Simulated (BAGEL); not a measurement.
# A workflow on C3H4 (cyclopropene)

Aim: the energy (HF/def2-SVP), then the energy (NEVPT2(2,2)/def2-SVP) of C3H4 (cyclopropene). 

Program for the calculation: BAGEL 1.2.2.

4 further runs of the same task are left out: 2 that didn't finish, 2 set aside as unsound or not needed.

### Step 1. The molecule

C3H4 has 7 atoms, charge 0, and is taken as a singlet. As SMILES, `C1=CC1`. All atoms were displaced at random from a relaxed shape.

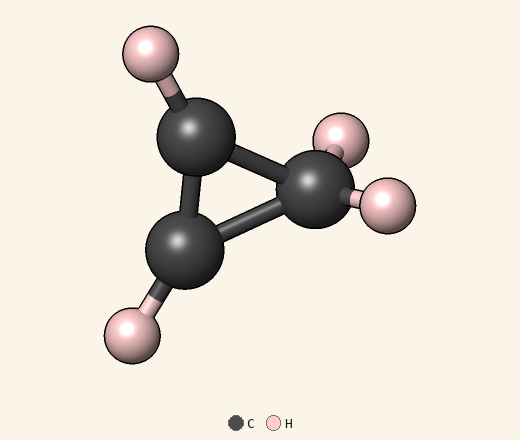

The structure, seen from a chosen angle (carbon dark grey, hydrogen pink).

### Step 2. The energy at HF/def2-SVP (density fitting with AutoAux) (run 1)

job.json

```json
{ "bagel": [

{
  "title": "molecule",
  "basis": "svp",
  "df_basis": "def2-svp-autoaux.json",
  "angstrom": true,
  "finite_nucleus": true,
  "geometry": [
    { "atom": "C", "xyz": [   -0.758421,   -0.255247,   -0.397242 ] },
    { "atom": "C", "xyz": [    0.205026,    0.572965,   -0.616988 ] },
    { "atom": "C", "xyz": [    0.288960,   -0.184004,    0.714567 ] },
    { "atom": "H", "xyz": [   -1.682741,   -0.733133,   -0.663389 ] },
    { "atom": "H", "xyz": [    0.697199,    1.299006,   -1.312265 ] },
    { "atom": "H", "xyz": [    0.176756,    0.369416,    1.517200 ] },
    { "atom": "H", "xyz": [    1.152737,   -1.013012,    0.773607 ] }
  ]
},
{
  "title": "hf"
},
{
  "title": "print",
  "file": "orbitals.molden",
  "orbitals": true
}

]}
```

The basis set def2-SVP is read from a file made from the Basis Set Exchange's data (not shown).

Launch:

```
BAGEL_NUM_THREADS=1 BAGEL job.json > job.out
```

What it wrote:

```text
* using 1 threads per process

  ===============================================================
  ===============================================================

  *** Geometry ***

  { "atom" : "C", "xyz" : [     -1.433208,     -0.482347,     -0.750679 ] },
  { "atom" : "C", "xyz" : [      0.387443,      1.082747,     -1.165938 ] },
  { "atom" : "C", "xyz" : [      0.546055,     -0.347717,      1.350336 ] },
  { "atom" : "H", "xyz" : [     -3.179920,     -1.385421,     -1.253624 ] },
  { "atom" : "H", "xyz" : [      1.317515,      2.454766,     -2.479821 ] },
  { "atom" : "H", "xyz" : [      0.334020,      0.698095,      2.867092 ] },
  { "atom" : "H", "xyz" : [      2.178357,     -1.914315,      1.461905 ] },

  Number of auxiliary basis functions:      413

  Since a DF basis is specified, we compute 2- and 3-index integrals:
    o Being stored without compression. Storage requirement is 0.013 GB

  Number of basis functions:       62
  Number of electrons      :       22

    * METHOD: MOLECULE                             0.10

  *** RHF ***

  === Nuclear Repulsion ===
    63.3759785399

      * DIIS with orbital gradients will be used.

  === RHF iteration (svp) ===
      0       -115.62539685          0.01779279           0.02
      1       -115.70622856          0.00803653           0.02
      2       -115.71888344          0.00155343           0.02
      3       -115.71967421          0.00020549           0.02
      4       -115.71968522          0.00007102           0.02
      5       -115.71968700          0.00001951           0.02
      6       -115.71968714          0.00000725           0.02
      7       -115.71968715          0.00000213           0.02
      8       -115.71968716          0.00000075           0.02
      9       -115.71968716          0.00000034           0.02
     10       -115.71968716          0.00000016           0.02
     11       -115.71968716          0.00000006           0.02
     12       -115.71968716          0.00000003           0.02
     13       -115.71968716          0.00000001           0.02
    * SCF iteration converged.

    * Permanent dipole moment:
           (    0.076793,    -0.119691,     0.193361) a.u.

    * METHOD: HF                                   0.28

    * METHOD: PRINT                                0.01

  ===============================================================
```

Run time: 0.6 s. Hardware: 1 thread of Arm Neoverse V2, shared host.

### Step 3. A single-point energy at NEVPT2(2,2)/def2-SVP (density fitting with AutoAux, micro iterations 10, 2 states averaged) (run 2)

calc.json

```json
{ "bagel": [

{
  "title": "molecule",
  "basis": "svp",
  "df_basis": "def2-svp-autoaux.json",
  "angstrom": true,
  "finite_nucleus": true,
  "geometry": [
    { "atom": "C", "xyz": [      -0.758421,      -0.255247,      -0.397242 ] },
    { "atom": "C", "xyz": [       0.205026,       0.572965,      -0.616988 ] },
    { "atom": "C", "xyz": [       0.288960,      -0.184004,       0.714567 ] },
    { "atom": "H", "xyz": [      -1.682741,      -0.733133,      -0.663389 ] },
    { "atom": "H", "xyz": [       0.697199,       1.299006,      -1.312265 ] },
    { "atom": "H", "xyz": [       0.176756,       0.369416,       1.517200 ] },
    { "atom": "H", "xyz": [       1.152737,      -1.013012,       0.773607 ] }
  ]
},

{ "title": "hf" },

{
  "title": "nevpt2",
  "nstate": 2,
  "nact": 2,
  "nclosed": 10,
  "active": [11, 12],
  "maxiter": 200,
  "natocc": true,
  "maxiter_micro": 10,
  "ncore": 2,
  "istate": 0
}

]}
```

The basis set def2-SVP is read from a file made from the Basis Set Exchange's data (not shown).

Launch:

```
BAGEL_NUM_THREADS=1 BAGEL calc.json > calc.out
```

What it wrote:

```text
* using 1 threads per process

  ===============================================================
  ===============================================================

  *** Geometry ***

  { "atom" : "C", "xyz" : [     -1.433208,     -0.482347,     -0.750679 ] },
  { "atom" : "C", "xyz" : [      0.387443,      1.082747,     -1.165938 ] },
  { "atom" : "C", "xyz" : [      0.546055,     -0.347717,      1.350336 ] },
  { "atom" : "H", "xyz" : [     -3.179920,     -1.385421,     -1.253624 ] },
  { "atom" : "H", "xyz" : [      1.317515,      2.454766,     -2.479821 ] },
  { "atom" : "H", "xyz" : [      0.334020,      0.698095,      2.867092 ] },
  { "atom" : "H", "xyz" : [      2.178357,     -1.914315,      1.461905 ] },

  Number of auxiliary basis functions:      413

  Since a DF basis is specified, we compute 2- and 3-index integrals:
    o Being stored without compression. Storage requirement is 0.013 GB

  Number of basis functions:       62
  Number of electrons      :       22

    * METHOD: MOLECULE                             0.10

  *** RHF ***

  === Nuclear Repulsion ===
    63.3759785399

      * DIIS with orbital gradients will be used.

  === RHF iteration (svp) ===
      0       -115.62539685          0.01779279           0.02
      1       -115.70622856          0.00803653           0.02
      2       -115.71888344          0.00155343           0.02
      3       -115.71967421          0.00020549           0.02
      4       -115.71968522          0.00007102           0.02
      5       -115.71968700          0.00001951           0.02
      6       -115.71968714          0.00000725           0.02
      7       -115.71968715          0.00000213           0.02
      8       -115.71968716          0.00000075           0.02
      9       -115.71968716          0.00000034           0.02
     10       -115.71968716          0.00000016           0.02
     11       -115.71968716          0.00000006           0.02
     12       -115.71968716          0.00000003           0.02
     13       -115.71968716          0.00000001           0.02
    * SCF iteration converged.

    * Permanent dipole moment:
           (    0.076793,    -0.119691,     0.193361) a.u.

    * METHOD: HF                                   0.27

    * freezing 2 orbitals
  ---------------------------
      CASSCF calculation
  ---------------------------

    ==== Active orbitals : =====
         Orbital 11
         Orbital 12
    ============================

    * nstate   :      2
    * nclosed  :     10
    * nact     :      2
    * nvirt    :     50
  === CASSCF iteration (svp) ===

    * Using the second-order algorithm

      0  0      -115.73088004     5.84e-03      0.01
      0  1      -115.39329377     0.00e+00      0.01

  ERROR: EXCEPTION RAISED:  max size reached in AugHess
```

Run time: 0.7 s. Hardware: 1 thread of Arm Neoverse V2, shared host.

No converged result was reached.

### Step 4. Results

| quantity | value |
| --- | --- |
| run 1, HF/def2-SVP: total energy | -115.71969 Eh |
| run 1, HF/def2-SVP: dipole moment | 0.61 D |
| run 1, HF/def2-SVP: HOMO energy | -9.88 eV |
| run 1, HF/def2-SVP: LUMO energy | 4.48 eV |
| run 1, HF/def2-SVP: HOMO–LUMO gap | 14.37 eV |
| run 2, NEVPT2(2,2)/def2-SVP | no result (not converged) |

**Reading.** 1 of the 2 runs did not end normally.
